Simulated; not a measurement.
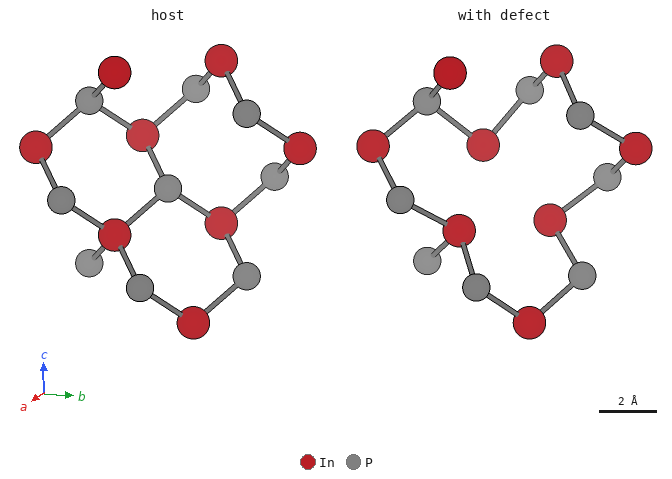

Left: perfect InP. Right: the same region with one point defect, after relaxing the atoms in a supercell of 64 sites. A ball-and-stick model of the atoms within 5.4 Å of one point, in a slice 4.2 Å thick across the line of sight, seen slightly off an axis.

Level of theory: DFT, PBEsol, PAW, plane waves. Settings: plane-wave cutoff 420 eV; k-point mesh 1 × 1 × 1; mesh shifted by (0.25, 0.25, 0.25); no spin polarisation. Fermi-Dirac smearing of 0.01 eV. A uniform background neutralises the charged cell. The axes drawn are those of the host's conventional cell.

> What kind of defect was made?

A phosphorus atom is taken out (a vacancy).

The charge state of the cell is −1.

> How does the lattice respond?

Around the empty P site the host had 4 In at 2.55 Å; after relaxation the nearest atoms are 4 In at 2.07 to 2.22 Å. Of the host's atoms, an indium atom moves furthest from its site, by 0.48 Å.

Limits of the set-up: the cell is charged, on a uniform background, and energies carry no finite-size correction.

The run behind this (63 atoms in its input, 3 SCF iterations) needed 4.5 s of wall time on one NVIDIA GB200 GPU, with 8 threads of Arm Neoverse V2. The machine was shared, so the time is rough. The program was a development build.
